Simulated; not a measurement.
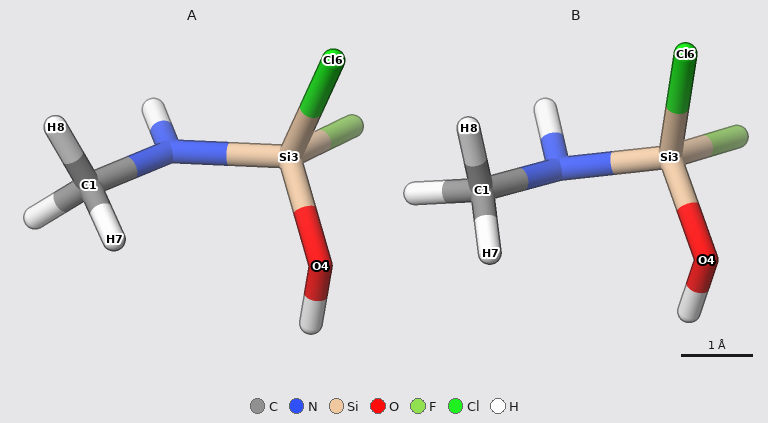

Two geometries of CH$_{5}$ClFNOSi, drawn at one scale. One is the start of a relaxation, the other its converged end. Style: stick. Shown face on.

Computed with RKS revPBE/6-31G. Set-up: no spin polarisation; force threshold 0.015 eV/Å; at most 40 steps.

Which geometry has the lower energy?

Structure A is the relaxed one. The run was meant to prepare an end point of a later path (torsion) calculation, from a guessed geometry; whether the relaxed structure still is that end point isn't judged here. The energy falls by 26.0 kcal/mol in 13 geometry steps. Largest force component: 2.6 eV/Å at the start, 0.0058 eV/Å at the end. The atom that moves furthest after the best rigid fit is the Cl atom (0.49 Å). Largest moves by element: Cl 0.49 Å, H 0.42 Å, N 0.27 Å, F 0.18 Å, C 0.14 Å, O 0.09 Å. Among the contacts that change: Cl–Si 2.039 → 2.177 Å, F–Si 1.611 → 1.707 Å, N–Si 1.654 → 1.748 Å, O–Si 1.666 → 1.722 Å. Bond angles that change, for instance: Si–N–H 105.2° → 117.7°, Si–O–H 110.8° → 119.1°, O–Si–F 105.9° → 113.2°. Cost: 63 s on 1 thread of Arm Neoverse V2, with other jobs on the host, peak memory 0.23 GiB.
